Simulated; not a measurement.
**AgRhO2 in the delafossite structure: parallel and opposed starts**

Aim: find out whether AgRhO2 in the delafossite structure keeps magnetic moments.

Main program and level: unnamed code; PBEsol with U = 1.6 eV on Rh d, ortho-atomic projectors; plane waves, U on orthogonalised atomic orbitals unless named otherwise, collinear spin, no spin–orbit coupling.

### 1. The starting structure

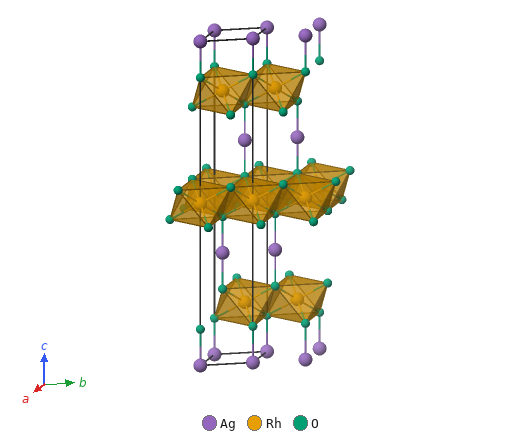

The starting structure, seen slightly off an axis (silver purple, rhodium orange, oxygen teal). 1×2×1 cells are drawn. This picture shows the conventional cell, with its axes. Some periodic images of atoms are drawn too.

This cell was built for the study (delafossite prototype, lattice guessed from radii), not taken from an experiment; the compound need not form in this structure.

The cell was relaxed beforehand under PBEsol with U = 2 eV on Rh d, ortho-atomic projectors, D3(BJ) dispersion, from parallel moments.

### 2. A first run with parallel moments

One run in the crystal's own cell, under PBEsol with U = 1.6 eV on Rh d, ortho-atomic projectors, shows which elements keep a moment. Transition or f elements with 0.3 μB or more enter the spin model; moments induced on other atoms do not.

Contents of input.yaml:

```yaml
crystal:
  lattice:
    - [1.515128727, 0.874759978, 6.155304907]
    - [-1.515128727, 0.874759978, 6.155304907]
    - [0.0, -1.749519957, 6.155304907]
  atoms:
    - { symbol: Ag, position: [0.0, 0.0, 0.0] }
    - { symbol: Rh, position: [0.5, 0.5, 0.5], spin: 1.0 }
    - { symbol: O, position: [0.11173886, 0.11173886, 0.11173886] }
    - { symbol: O, position: [0.88826114, 0.88826114, 0.88826114] }
magnetization:
  spin_polarized: true
kpoints:
  mp_grid: { grid: [10, 10, 10] }
hamiltonian:
  xc: pbesol
  hubbard:
    sites: [{ species: Rh, l: d, u_eff: 1.6 }]
    projectors: ortho-atomic
scf:
  occupations: { method: fermi_dirac, width: 0.05 }
output:
  eigenvalues: true
```

Run with:

```console
$ dft run input.yaml --threads 4 --pin off --max-ram 8192MiB --backend cpu --events-out ev --progress --plain --runs-dir out
```

Numbers of over 12 decimals in the logs are rounded to 6 here.

Output:

```text
basis.fft_grid_basis auto: the FFT boxes are laid along the combinations [[1, 0, -1], [0, 1, -1], [0, 0, 1]] of the cell's own vectors, 3.030, 3.030 and 6.399 Å long. The dense box has 24×24×45 points. Along the cell's own vectors, as sized, it would have 45×45×45, 3.52 times as many. Of the 12 symmetry operations that the crystal satisfies within crystal.symmetry.tolerance (time reversal apart; of a slab, those that [...]
Engine: dft, aarch64-unknown-linux-gnu
Pseudopotentials: kind: paw
Pseudopotential: Ag, paw, valence charge 19, recommended cutoff 420 eV (normal), Ag.paw
Pseudopotential: Rh, paw, valence charge 17, recommended cutoff 420 eV (normal), Rh.paw
Pseudopotential: O, paw, valence charge 6, recommended cutoff 420 eV (normal), O.paw
Functional definition: PBEsol
  exchange = pbesol_x
  correlation = pbesol_c
Crystal: 4 atoms, lattice volume = 48.948 Å³
Basis set: ecut = 420 eV, 939 PW (Γ), FFT grids on a1−a3, a2−a3, a3
Bands: 30, of which v1, the nominal top of the filled ones, is band 24 counted from 1 (23 counted from 0)
Symmetry: 12 space group operations
Space group: R-3m (ITA 166), of the structure as read, at distance tolerance 3.7e-5 Å
Magnetic group: BNS 166.97 (UNI 1327), of the structure as read, at distance tolerance 3.7e-5 Å
k-points: 116 of 1000
Non-local potential: Ag, projectors of the file, l = 0: 3, l = 1: 2, l = 2: 2, l = 3: 1
Non-local potential: Rh, projectors of the file, l = 0: 3, l = 1: 2, l = 2: 2, l = 3: 1
Non-local potential: O, projectors of the file, l = 0: 2, l = 1: 2, l = 2: 1
PAW form: soft (Blöchl's): semilocal exchange-correlation on the pseudo side does not see the compensation charge
PAW frozen core: Ag, regenerated for the run's functional, and the local potential with it (the file was generated under x = pbe(κ = 0.804, μ = 0.219515), c = pbe(β = 0.066725))
PAW frozen core: Rh, regenerated for the run's functional, and the local potential with it (the file was generated under x = pbe(κ = 0.804, μ = 0.219515), c = pbe(β = 0.066725))
PAW frozen core: O, regenerated for the run's functional, and the local potential with it (the file was generated under x = pbe(κ = 0.804, μ = 0.219515), c = pbe(β = 0.066725))
PAW one-centre angular grid: Ag, 590 points (default); XC on 64 Gauss nodes
PAW one-centre angular grid: Rh, 590 points (default); XC on 64 Gauss nodes
PAW one-centre angular grid: O, 110 points (default); XC on 64 Gauss nodes
Initial density: superposition of atomic densities (chi_scale 0.1, normalization cell, long waves kept (reshape's long-wave potential 0.89 eV rms))
Starting moments: Σ|m| = 1 μB on 1 of 4 sites
Initial wavefunctions: pseudopotential atomic-orbital guess
[...]
iter 16 did not close the SCF: its close was put off for a magnetic moment that had not settled (scf_convergence_deferred on its scf_iter line)
SCF iter  16: F=-14978.977078 eV  HF=-14978.977078 eV  |F-HF|=2.55e-11  |Δ(HF+E_count)|=   1.25e-9  Δρ=5.98e-7 (↑4.52e-7 ↓5.98e-7)  dr2=2.38e-10  dr2_m=7.22e-11  M=0.000 μB ∫|m|=0.000 μB  β_m=0.94  ethr=2.13e-11  ⟨swp⟩=1.0  Hψ=19049  notcnv=0
SCF iter  17: F=-14978.977078 eV  HF=-14978.977078 eV  |F-HF|=1.09e-11  |Δ(HF+E_count)|=  1.24e-10  Δρ=1.21e-7 (↑1.21e-7 ↓1.10e-7)  dr2=2.34e-11  dr2_m=1.73e-12  M=0.000 μB ∫|m|=0.000 μB  ethr=1.00e-12  ⟨swp⟩=1.0  Hψ=16660  notcnv=0
SCF 1 converged in 17 iterations: F = -14978.977078 eV  dr2 = 2.34e-11
[...]
WARN: the starting moments were not kept: the SCF closed with an absolute magnetisation of 1.2e-6 μB, where they sum to 1 μB in size (1 site). That is at most 0.1 of that sum. Measured as dr2_m measures the in/out step, that magnetisation stands 2.6e-13 eV from none, at or under the dr2_threshold of 1.0e-7 eV: it is no larger than a step whose dr2_m would equal this threshold. The system may hold no moment; this SCF  [...]
SCF converged after 17 iterations
Magnetization: 0.0000 μB (24.0000 up, 24.0000 down)
Absolute magnetization: 0.0000 μB (∫|ρ↑−ρ↓|, with the PAW one-centre terms)
Spin contamination: 0.0000 ħ² per cell (⟨S²⟩ above its minimum at these occupations)
Per-site moments (μB) at R_I (Å): [(2.155073912542618e-7, 0.851136), (2.0836928923225815e-7, 0.834190), (3.351681681359917e-8, 0.834190), (3.351681675012783e-8, 0.834190)]
Free energy (F): -14978.977078 eV
Harris-Foulkes:  -14978.977078 eV  (|F-HF|=1.09e-11)
Internal energy: -14978.977072 eV  (E = F + TS)
E sigma→0 (E₀):  -14978.977075 eV
Entropy (-TS):   -0.000006 eV (-0.002 meV/atom)
Fermi energy:    14.254872 eV
--- Per-component energies (eV) ---
  E_band       = -465.427658
  E_kinetic    = 1448.966606
  E_local      = -5114.940921  (includes V_loc(G=0)·N_el)
  E_nonlocal   = 538.802838
  E_hartree    = 2058.551736
  E_xc         = -547.415230
  E_vxc        = -695.962988  (∫ρ·V_xc dr)
  E_hubbard    = 0.859416  (on-site DFT+U / exact-exchange correction)
  E_vhub       = -4.344701  (the Hubbard potential's part of the band-sum identity)
  E_paw        = -7663.777033  (= ΣΔE_a)
  E_vpaw       = -755.058505  (= ΣTr[D̂ρ^β])
  E_aug_tail   = 0.006381  (compensation charges beyond the density's cutoff)
  E_ewald      = -5700.700380
  E_core_change = 0.669515  (= ΣΔE_core)
  E_smearing   = -0.000006  (= −TS)
  E_closure    = 0.000000  (closes the sum)
  Σ components = -14978.977078   (vs F -14978.977078, Δ=0.00e0)
--- Band table (eV; the first three rows and the last of 232) ---
  k-point 0 ↑: bands = [... 20 lower, 11.0421, 11.7323, 11.7323, 12.5164, 15.5718, 17.1573, 17.1573, 19.6670, ... 2 higher]
  k-point 1 ↑: bands = [... 20 lower, 10.7150, 12.0735, 12.2257, 12.5725, 15.7174, 16.8192, 17.0884, 20.1490, ... 2 higher]
  k-point 2 ↑: bands = [... 20 lower, 10.7658, 12.3269, 12.7716, 12.7811, 15.8677, 16.4018, 16.9470, 21.1369, ... 2 higher]
  k-point 115 ↓: bands = [... 20 lower, 11.6756, 11.9264, 11.9264, 13.5015, 16.4198, 16.9730, 16.9730, 18.2095, ... 2 higher]
Occupation matrices written to <dir>
```

The job ended after 7.7 s (4 threads of Arm Neoverse V2, shared host; peak memory 0.56 GiB).

Reading the cycles: dr2 is the Hartree energy of the density residual (eV), the measure of convergence; HF is the Harris–Foulkes estimate of the energy, which meets the free energy F at convergence.

No atom keeps a moment above 0.05 μB.

The run ends non-magnetic; no element reaches 0.3 μB.

### 3. Parallel start

The parallel start is run again with a narrower occupation width, which is kinder to small moments.

input.yaml, as its differences from that of step 2:

```diff
@@ -20,3 +20,3 @@
 scf:
-  occupations: { method: fermi_dirac, width: 0.05 }
+  occupations: { method: fermi_dirac, width: 0.04 }
 output:
```

Output:

```text
[...]
Crystal: 4 atoms, lattice volume = 48.948 Å³
Basis set: ecut = 420 eV, 939 PW (Γ), FFT grids on a1−a3, a2−a3, a3
Bands: 30, of which v1, the nominal top of the filled ones, is band 24 counted from 1 (23 counted from 0)
Symmetry: 12 space group operations
[...]
k-points: 116 of 1000
[...]
Starting moments: Σ|m| = 1 μB on 1 of 4 sites
[...]
SCF iter   1: F=—  HF=-14982.619741 eV  |F-HF|=—  |Δ(HF+E_count)|=         —  Δρ=9.29e-2 (↑8.86e-2 ↓9.29e-2)  dr2=4.59e1  dr2_m=2.19e-1  M=1.487 μB ∫|m|=1.488 μB  β_m=1.00  ethr=3.10e-3  ⟨swp⟩=5.6  Hψ=25489  notcnv=0
[...]
SCF iter  17: F=-14978.977077 eV  HF=-14978.977077 eV  |F-HF|=1.27e-11  |Δ(HF+E_count)|=  1.20e-10  Δρ=1.22e-7 (↑1.22e-7 ↓1.11e-7)  dr2=2.31e-11  dr2_m=1.80e-12  M=0.000 μB ∫|m|=0.000 μB  ethr=1.00e-12  ⟨swp⟩=1.0  Hψ=16499  notcnv=0
SCF 1 converged in 17 iterations: F = -14978.977077 eV  dr2 = 2.31e-11
[...]
SCF converged after 17 iterations
Magnetization: 0.0000 μB (24.0000 up, 24.0000 down)
Absolute magnetization: 0.0000 μB (∫|ρ↑−ρ↓|, with the PAW one-centre terms)
[...]
Per-site moments (μB) at R_I (Å): [(2.1946367135447043e-7, 0.851136), (2.1109632019158503e-7, 0.834190), (3.354381659639684e-8, 0.834190), (3.354381657325111e-8, 0.834190)]
Free energy (F): -14978.977077 eV
[...]
Internal energy: -14978.977077 eV  (E = F + TS)
E sigma→0 (E₀):  -14978.977077 eV
Entropy (-TS):   -0.000001 eV (-0.000 meV/atom)
Fermi energy:    14.246550 eV
[...]
--- Band table (eV; the first three rows and the last of 232) ---
  k-point 0 ↑: bands = [... 20 lower, 11.0421, 11.7323, 11.7323, 12.5164, 15.5718, 17.1573, 17.1573, 19.6670, ... 2 higher]
  k-point 1 ↑: bands = [... 20 lower, 10.7150, 12.0735, 12.2257, 12.5725, 15.7174, 16.8192, 17.0884, 20.1490, ... 2 higher]
  k-point 2 ↑: bands = [... 20 lower, 10.7658, 12.3269, 12.7716, 12.7811, 15.8677, 16.4018, 16.9470, 21.1369, ... 2 higher]
  k-point 115 ↓: bands = [... 20 lower, 11.6756, 11.9264, 11.9264, 13.5015, 16.4198, 16.9730, 16.9730, 18.2095, ... 2 higher]
Occupation matrices written to <dir>
```

The job ended after 7.6 s (4 threads; peak memory 0.57 GiB; 29 s of CPU time).

No atom keeps a moment above 0.05 μB.

The run ends non-magnetic.

### 4. Compensated q=(0,0,1/2) +− start

Some crystals lose a parallel moment but keep an opposed one, so this pattern is tried.

input.yaml, the sections that differ from step 3:

```yaml
crystal:
  lattice:
    - [1.515128727, 0.874759978, 6.155304907]
    - [-1.515128727, 0.874759978, 6.155304907]
    - [0.0, -3.499039914, 12.310609814]
  atoms:
    - { symbol: Ag, position: [0.0, 0.0, 0.0] }
    - { symbol: Ag, position: [0.0, 0.0, 0.5] }
    - { symbol: Rh, position: [0.5, 0.5, 0.25], spin: 1.0 }
    - { symbol: Rh, position: [0.5, 0.5, 0.75], spin: -1.0 }
    - { symbol: O, position: [0.11173886, 0.11173886, 0.05586943] }
    - { symbol: O, position: [0.11173886, 0.11173886, 0.55586943] }
    - { symbol: O, position: [0.88826114, 0.88826114, 0.44413057] }
    - { symbol: O, position: [0.88826114, 0.88826114, 0.94413057] }
kpoints:
  mp_grid: { grid: [10, 10, 5] }
output:
  eigenvalues: true
  write_density: true
  write_potential: true
  elf: true
  volumetric_format: npy
# magnetization, hamiltonian, scf: as in step 3
```

Output:

```text
[...]
Crystal: 8 atoms, lattice volume = 97.897 Å³
Basis set: ecut = 420 eV, 1897 PW (Γ), FFT grids on a1−a2, a2, −a1−a2+a3
Bands: 59, of which v1, the nominal top of the filled ones, is band 48 counted from 1 (47 counted from 0)
Symmetry: 4 space group operations
[...]
k-points: 141 of 500
[...]
Starting moments: Σ|m| = 2 μB on 2 of 8 sites
[...]
k-point 1 ↑: bands = [... 44 lower, 12.5725, 12.6374, 12.8438, 13.2120, 15.7174, 16.0695, 16.5260, 16.8192, ... 7 higher]
  k-point 2 ↑: bands = [... 44 lower, 12.7716, 12.7811, 12.9989, 13.0576, 15.8422, 15.8677, 16.3914, 16.4018, ... 7 higher]
  k-point 140 ↓: bands = [... 44 lower, 12.7885, 12.9110, 13.3783, 13.5238, 14.7121, 15.2298, 16.8717, 16.9168, ... 7 higher]
Occupation matrices written to <dir>
[key lines of the parts left out:]
SCF converged after 17 iterations
Magnetization: 0.0000 μB (48.0000 up, 48.0000 down)
Free energy (F): -29957.954158 eV
Fermi energy:    14.246553 eV
```

Wall time 63 s (4 threads); peak memory 1.9 GiB; 4.2 min of CPU time.

No atom keeps a moment above 0.05 μB.

The run ends non-magnetic.

### 5. Compensated q=(0,1/2,1/2) +− start

Some crystals lose a parallel moment but keep an opposed one, so this pattern is tried.

This run holds the same structure in another cell (b 6.399 → 12.798 Å, c 12.798 → 12.434 Å, α 27.4 → 13.7°, β 27.4 → 24.0°).

input.yaml, the sections that differ from step 4:

```yaml
crystal:
  lattice:
    - [1.515128727, 0.874759978, 6.155304907]
    - [-3.030257454, 1.749519956, 12.310609814]
    - [-1.515128727, -0.874759979, 12.310609814]
  atoms:
    - { symbol: Ag, position: [0.0, 0.0, 0.0] }
    - { symbol: Ag, position: [0.0, 0.5, 0.0] }
    - { symbol: Rh, position: [0.5, 0.0, 0.5], spin: 1.0 }
    - { symbol: Rh, position: [0.5, 0.5, 0.5], spin: -1.0 }
    - { symbol: O, position: [0.11173886, 0.0, 0.11173886] }
    - { symbol: O, position: [0.11173886, 0.5, 0.11173886] }
    - { symbol: O, position: [0.88826114, 0.0, 0.88826114] }
    - { symbol: O, position: [0.88826114, 0.5, 0.88826114] }
kpoints:
  mp_grid: { grid: [10, 10, 10] }
output:
  eigenvalues: true
# magnetization, hamiltonian, scf: as in step 4
```

Output:

```text
[...]
Crystal: 8 atoms, lattice volume = 97.897 Å³
Basis set: ecut = 420 eV, 1909 PW (Γ), FFT grids on a1, a2−a3, −2a1+a3
Bands: 59, of which v1, the nominal top of the filled ones, is band 48 counted from 1 (47 counted from 0)
Symmetry: 4 space group operations
[...]
k-points: 312 of 1000
[...]
Starting moments: Σ|m| = 2 μB on 2 of 8 sites
[...]
k-point 1 ↑: bands = [... 44 lower, 12.5725, 12.7296, 12.7776, 13.4880, 15.7174, 15.8356, 16.8192, 16.9109, ... 7 higher]
  k-point 2 ↑: bands = [... 44 lower, 12.7716, 12.7811, 12.9204, 13.5227, 15.7412, 15.8677, 16.4018, 16.6190, ... 7 higher]
  k-point 311 ↓: bands = [... 44 lower, 13.0143, 13.0143, 13.1955, 13.1955, 15.5463, 15.5463, 16.7943, 16.7943, ... 7 higher]
Occupation matrices written to <dir>
[key lines of the parts left out:]
SCF converged after 17 iterations
Magnetization: 0.0000 μB (48.0000 up, 48.0000 down)
Free energy (F): -29957.954131 eV
Fermi energy:    14.252153 eV
```

Elapsed: 2.6 min, on 4 threads; peak memory 3.6 GiB.

No atom keeps a moment above 0.05 μB.

The run ends non-magnetic.

### 6. Results

```yaml
start_parallel: non-magnetic
start_compensated_q_0_0_1_over_2: non-magnetic
start_compensated_q_0_1_over_2_1_over_2: non-magnetic
```

What this shows: AgRhO2 in the delafossite structure keeps no moment at this level from any start that finished. The cell was built from a prototype and relaxed; a distortion that needs a larger cell, or another structure that the compound may prefer, is not captured.

[Logs and program files are shortened in this print: banners, set-up blocks, solver, clock and traceback lines can be left out without a mark of their own.]

[Logs are printed without paths, hosts, clocks, repeated set-up lines and the standing remarks that a program may print on its own settings, such as how far it seeks lower states.]

[Hosts, paths, dates, database ids (printed as entryN), source tags and the programs' standing remarks are cut or masked in the printed files.]

[Where a cell is said to come from a database of computed structures, the database is the Materials Project.]
